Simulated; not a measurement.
**Run report: Si, single-point calculation**

- system: Si (slab, 4 atoms in the cell)
- method: DFT PBE+D3(BJ), scalar-relativistic, plane waves, PAW, PAW set soft_1, no spin polarisation

Figures and captions count atoms from 1; the log counts them from 0 in places.

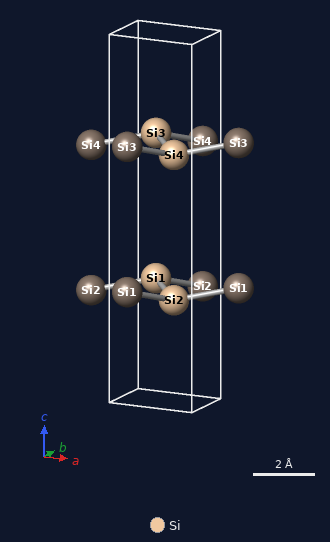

The structure as given in the input (ball-and-stick view of the cell of the calculation, with the vacuum cut short, seen slightly off an axis; neighbours outside the cell are drawn fainter; atoms are numbered from 1 in the order of the input). Near neighbours in the crystal (not all of them lie inside the picture): Si has 3 Si at 2.27 Å.

Results in brief:

| quantity | value |
| --- | --- |
| outcome | converged |
| electrons treated | 16 |
| free energy | −2541.6044 eV |
| work function, top face | 4.61 eV |
| work function, bottom face | 4.61 eV |
| Fermi energy | −0.859 eV |
| gap on the k-point mesh | 0.40 eV |
| work function (upper face) | 4.61 eV |
| largest force (length of the vector) | 0.086 eV/Å |
| hardware | 1 thread of Arm Neoverse V2, 24 GiB of memory available, shared host |
| wall time | 3.2 s |
| peak memory | 0.32 GiB |

Input:
```yaml
crystal:
  lattice:
    - [3.8475254764, 0.0, 0.0]
    - [-1.9237627382, 3.3320548043, 0.0]
    - [0.0, 0.0, 18.441595825]
  atoms:
    - { symbol: Si, position: [0.3333333333, 0.6666666667, 0.2695427207] }
    - { symbol: Si, position: [0.6666666667, 0.3333333333, 0.2440135899] }
    - { symbol: Si, position: [0.3333333333, 1.6666666667, 0.5336629172] }
    - { symbol: Si, position: [0.6666666667, 1.3333333333, 0.5081337863] }
basis:
  ecutwfc: 420
kpoints:
  mp_grid: { grid: [9, 9, 1] }
hamiltonian:
  xc: pbe
  pseudopotentials: { kind: paw, paw: { folder: soft_1 } }
  dispersion: d3bj
scf:
  occupations: { method: gaussian, width: 0.1 }
output:
  forces: true
  eigenvalues: true
efield:
  axis: 3
  dipole_correction: true
  ramp_width: 0.04
```

Run as:
```bash
dft run input.yaml --threads 1 --pin off --max-ram 3072MiB --backend cpu --events-out ev --progress --plain --runs-dir out
```

Output:
```
Engine: dft, aarch64-unknown-linux-gnu
Pseudopotentials: kind: paw
Pseudopotential: Si, paw, valence charge 4, recommended cutoff 420 eV (normal), [file]
Functional definition: PBE
  parameter kappa = 0.804
  parameter beta = 0.06672455060314922
  exchange = pbe_x(kappa = kappa, mu = beta*pi^2/3)
  correlation = pbe_c(beta = beta)
Crystal: 4 atoms, lattice volume = 236.424 Å³
Basis set: ecut = 420 eV, 4633 PW (Γ), exchange–correlation on 54×54×250 points (8 copies of the dense FFT grid, shifted against one another)
Bands: 12, of which v1, the nominal top of the filled ones, is band 8 counted from 1 (7 counted from 0)
Symmetry: 6 space group operations
k-points: 12 of 81 (time reversal used)
Non-local potential: Si, projectors of the file, l = 0: 2, l = 1: 2, l = 2: 1
PAW form: soft (Blöchl's): semilocal exchange-correlation on the pseudo side does not see the compensation charge
PAW one-centre angular grid: Si, 110 points (default); XC on 64 Gauss nodes
Initial density: superposition of atomic densities (neutral atoms: chi_scale 0, normalization atom)
Initial wavefunctions: pseudopotential atomic-orbital guess
Functional: x = pbe(κ = 0.804, μ = 0.2195149727645171), c = pbe(β = 0.06672455060314922)
SCF iter   1: F=—  HF=-2542.210710 eV  |F-HF|=—  |Δ(HF+E_count)|=         —  Δρ=2.69e-2  dr2=1.91e0  ethr=3.10e-3  p=0.000 e·Å  D=2.56e-8 V/Å  ΔV_dip=-0.00 eV  dr2_dipole=3.00e-7  V_vac-E_F(+/−)=5.86/5.86 eV  ⟨swp⟩=9.3  Hψ=1344  notcnv=0
efield: sawtooth ramp at fractional position 0.8688 (placed from the atoms, in the widest stretch of the axis that holds none; the zero of the levels goes with the place), width 0.0400; the density the first Hamiltonian is built on has a dipole p = 0.000 e·Å; the dipole correction subtracts the counter field D = 2.56e-8 V/Å, which shifts the + side's vacuum level by -0.00 eV against the − side's; the planar-averaged density in the ramp window peaks in size at 8.4e-7 e/Å³
preconditioner: auto → none  [insulator: Δε(μ)=0.358 eV  Ē_g=7.281 eV  σ=0.100 eV  W_gap=0.99  n_scr=10 (ndim 8)  ℏωp=9.7 eV  f_vac=0.445  D(μ)=0.05/eV (n_scr^D=0)  ε∞_Penn≈2.8]
SCF iter   2: F=—  HF=-2541.651703 eV  |F-HF|=—  |Δ(HF+E_count)|=   5.59e-1  Δρ=1.10e-2  dr2=2.29e-1  ethr=3.10e-3  p=-0.000 e·Å  D=-3.39e-4 V/Å  ΔV_dip=0.01 eV  dr2_dipole=8.24e-6  V_vac-E_F(+/−)=4.84/4.83 eV  ⟨swp⟩=3.3  Hψ=414  notcnv=0
SCF iter   3: F=—  HF=-2541.620687 eV  |F-HF|=—  |Δ(HF+E_count)|=   3.10e-2  Δρ=2.94e-3  dr2=1.06e-1  ethr=1.43e-3  p=0.004 e·Å  D=2.89e-3 V/Å  ΔV_dip=-0.05 eV  dr2_dipole=5.16e-4  V_vac-E_F(+/−)=4.75/4.80 eV  ⟨swp⟩=3.8  Hψ=300  notcnv=0
SCF iter   4: F=—  HF=-2541.612219 eV  |F-HF|=—  |Δ(HF+E_count)|=   8.47e-3  Δρ=2.00e-3  dr2=5.07e-2  ethr=6.64e-4  p=-0.007 e·Å  D=-5.51e-3 V/Å  ΔV_dip=0.10 eV  dr2_dipole=2.05e-3  V_vac-E_F(+/−)=4.51/4.41 eV  ⟨swp⟩=3.2  Hψ=302  notcnv=0
SCF iter   5: F=—  HF=-2541.607754 eV  |F-HF|=—  |Δ(HF+E_count)|=   4.47e-3  Δρ=1.04e-3  dr2=2.10e-2  ethr=3.17e-4  p=0.013 e·Å  D=1.03e-2 V/Å  ΔV_dip=-0.19 eV  dr2_dipole=6.95e-3  V_vac-E_F(+/−)=4.45/4.64 eV  ⟨swp⟩=1.8  Hψ=174  notcnv=0
SCF iter   6: F=—  HF=-2541.604498 eV  |F-HF|=—  |Δ(HF+E_count)|=   3.26e-3  Δρ=2.74e-4  dr2=1.18e-3  ethr=1.31e-4  p=0.003 e·Å  D=2.33e-3 V/Å  ΔV_dip=-0.04 eV  dr2_dipole=3.64e-4  V_vac-E_F(+/−)=4.57/4.61 eV  ⟨swp⟩=1.0  Hψ=208  notcnv=0
SCF iter   7: F=—  HF=-2541.604393 eV  |F-HF|=—  |Δ(HF+E_count)|=   1.05e-4  Δρ=6.65e-5  dr2=1.22e-5  ethr=7.36e-6  p=0.000 e·Å  D=1.56e-4 V/Å  ΔV_dip=-0.00 eV  dr2_dipole=1.37e-6  V_vac-E_F(+/−)=4.60/4.61 eV  ⟨swp⟩=2.3  Hψ=198  notcnv=0
SCF iter   8: F=—  HF=-2541.604394 eV  |F-HF|=—  |Δ(HF+E_count)|=   2.21e-7  Δρ=1.93e-5  dr2=1.30e-6  ethr=7.64e-8  p=0.000 e·Å  D=6.89e-6 V/Å  ΔV_dip=-0.00 eV  dr2_dipole=1.19e-8  V_vac-E_F(+/−)=4.60/4.60 eV  ⟨swp⟩=2.2  Hψ=248  notcnv=0
SCF iter   9: F=—  HF=-2541.604394 eV  |F-HF|=—  |Δ(HF+E_count)|=   6.81e-7  Δρ=5.47e-6  dr2=1.02e-7  ethr=8.13e-9  p=-0.000 e·Å  D=-5.89e-6 V/Å  ΔV_dip=0.00 eV  dr2_dipole=2.33e-14  V_vac-E_F(+/−)=4.61/4.61 eV  ⟨swp⟩=2.8  Hψ=254  notcnv=0
SCF iter  10: F=-2541.604394 eV  HF=-2541.604394 eV  |F-HF|=7.02e-10  |Δ(HF+E_count)|=   2.25e-8  Δρ=1.37e-6  dr2=8.84e-9  ethr=6.25e-10  p=-0.000 e·Å  D=-1.66e-6 V/Å  ΔV_dip=0.00 eV  dr2_dipole=4.21e-11  V_vac-E_F(+/−)=4.61/4.61 eV  ⟨swp⟩=9.3  Hψ=932  notcnv=0
SCF 1 converged in 10 iterations: F = -2541.604394 eV  dr2 = 8.84e-9
  greatest PAW one-centre occupation: 0.643 electrons in one spin orbital (limit 2), on the Si atom at site 3 (counted from 0), in its partial waves of l = 0
```

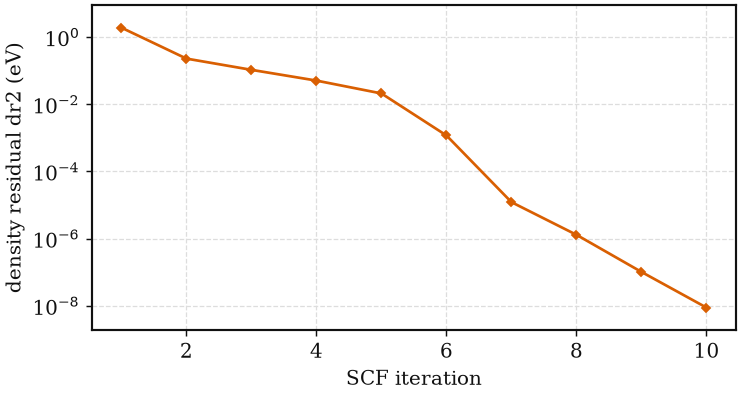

Convergence of the self-consistent field: density residual dr2 against the SCF iteration. The residual falls at every step.

```
SCF converged after 10 iterations
Free energy (F): -2541.604394 eV
Harris-Foulkes:  -2541.604394 eV  (|F-HF|=7.02e-10)
Internal energy: -2541.604296 eV  (E = F + TS)
E sigma→0 (E₀):  -2541.604345 eV
Entropy (-TS):   -0.000099 eV (-0.025 meV/atom)
Fermi energy:    -0.859347 eV
Dipole field:    D = 0.000006 V/Å  (p = 0.000008 e·Å, saw-weighted, corrected)
Work function:   Φ+ = 4.6052 eV   Φ− = 4.6053 eV
Levels:          The Fermi level and band energies are counted from a zero that moves with the ramp; work functions are not
--- Per-component energies (eV) ---
  E_band       = -92.669616
  E_kinetic    = 157.007531
  E_local      = -1800.235997  (includes V_loc(G=0)·N_el)
  E_nonlocal   = 91.944031
  E_hartree    = 825.177845
  E_xc         = -222.211394
  E_vxc        = -185.860559  (∫ρ·V_xc dr)
  E_paw        = -2045.804519  (= ΣΔE_a)
  E_vpaw       = -5.879210  (= ΣTr[D̂ρ^β])
  E_aug_tail   = 0.000156  (compensation charges beyond the density's cutoff)
  E_efield     = 0.000000  (sawtooth field / dipole correction)
  E_vefield    = 0.000000  (∫n·V_field dr)
  E_ewald      = 453.429660
  E_disp       = -0.911607  (pairwise vdW)
  E_smearing   = -0.000099  (= −TS)
  E_closure    = -0.000000  (closes the sum)
  Σ components = -2541.604394   (vs F -2541.604394, Δ=0.00e0)
--- Forces (eV/Å), atoms counted from 1 ---
  atom   1  Si    -0.00000000     0.00000000     0.08557960
  atom   2  Si     0.00000000    -0.00000000     0.03159144
  atom   3  Si    -0.00000000     0.00000000    -0.03159687
  atom   4  Si     0.00000000     0.00000000    -0.08558406
  max |Σ_I F_I| component: 9.89e-6 eV/Å
--- Band table (eV; the first three rows and the last of 12) ---
  k-point 0: bands = ["-11.9946", "-11.9502", "-4.3167", "-3.8042", "-2.0628", "-2.0628", "-2.0444", "-2.0444", "1.1479", "1.2062", "1.3542", "2.1617"]
  k-point 1: bands = ["-11.8490", "-11.8049", "-4.2104", "-3.7429", "-3.0151", "-2.9980", "-2.3107", "-2.2907", "1.4389", "1.5371", "1.5899", "2.4721"]
  k-point 2: bands = ["-11.4184", "-11.3749", "-4.8869", "-4.8765", "-3.6406", "-3.1623", "-2.7958", "-2.7734", "1.0037", "1.0531", "1.6418", "2.2118"]
  k-point 11: bands = ["-8.6984", "-8.6984", "-8.6599", "-8.6599", "-5.3536", "-5.3106", "-1.0602", "-1.0602", "-0.6585", "-0.6585", "2.7899", "3.4908"]
```

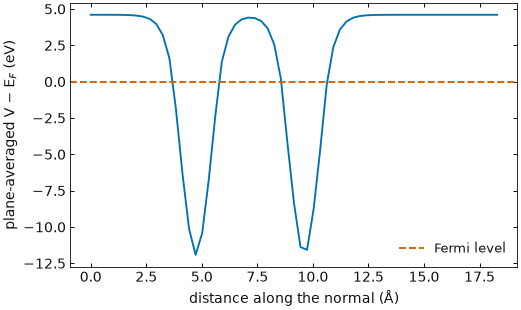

Plane average of the electrostatic potential energy of an electron across the cell, from the Fermi level. The vacuum level lies 4.61 eV above the Fermi level.

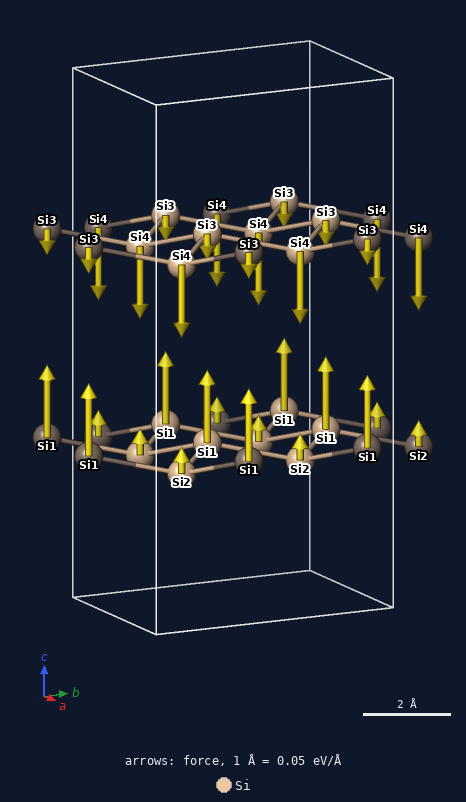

Forces on the atoms as yellow arrows (ball-and-stick view of the 2 × 2 repeat of the cell, with the vacuum cut short, seen slightly off an axis; neighbours outside the cell are drawn fainter; atoms are numbered from 1 in the order of the input). The largest act on Si1, Si4 (0.09 eV/Å); Si2, Si3 (0.03 eV/Å). The geometry is not a stationary point of this energy.
